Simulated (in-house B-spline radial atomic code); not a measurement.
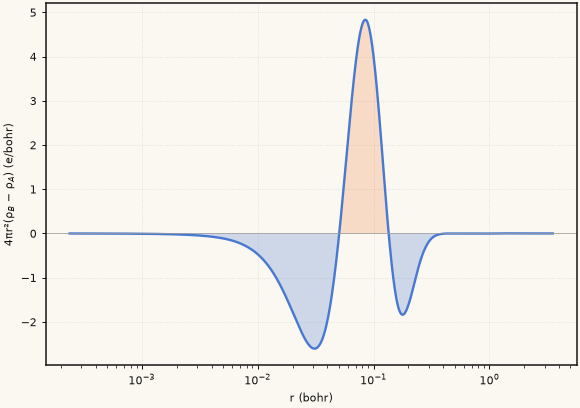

Po⁶⁵⁺ (Z = 84, 19 electrons) was computed in two configurations: [Ar] 7f1 (open shells shared over both j by 2j + 1); [Ne] 3s2 3p5 3d1 7f1 (open shells shared over both j by 2j + 1). All numbers are computed, not measured: Dirac-Hartree-Fock, average of configuration, Fermi nucleus, basis-set limit (an in-house B-spline radial code).

The plot shows the radial density of run B less that of run A; on the logarithmic r axis, areas aren't charges.

**Assign A and B and describe the change of the density.**

A is [Ar] 7f1 (open shells shared over both j by 2j + 1); B is [Ne] 3s2 3p5 3d1 7f1 (open shells shared over both j by 2j + 1). B holds 0.25 electrons more than A where the difference is positive (most at r = 0.085 bohr) and 0.25 electrons fewer where it is negative (most at r = 0.031 bohr), with no net change. The energy of B less that of A is 608.1 eV.

Cost: of two timed runs behind this, the shorter took 0.43 s of wall time and the longer 0.66 s, on one thread (processor not recorded).
